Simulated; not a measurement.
# Layer-resolved density of states of three layers of 1T-BiTeBr

The density of states of three layers of 1T-BiTeBr, projected onto the atoms of each layer (LDA, 12 × 12 k-points in the plane). Symbols along the top name the layers, the dashed line is the valence edge. The brightest or darkest 1 % of values share one colour.

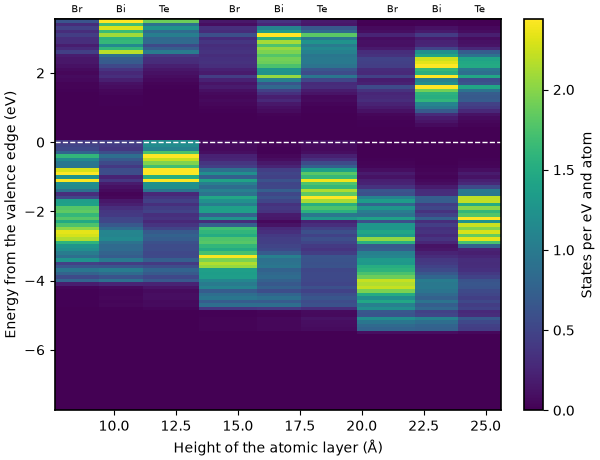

On this mesh of k-points the gap is 0.37 eV, and no layer has states in it. In the top 1 eV of the valence band the Te layer at 12.0 Å has the most states per atom (2.01 per eV), in the lowest 1 eV of the conduction band the Bi layer at 23.0 Å (0.66). Only some of the empty bands were computed, so the map stops below the last of them and may lack states near its top. Spin–orbit coupling is left out. The sheet is a model: the run doesn't tell whether it can be made.

The run (SCF, bands and DOS, LDA, BiTeBr, 9 atoms, k-mesh 12×12×1, cutoff 420 eV) took 2.2 min on 4 threads of Arm Neoverse V1, shared host.
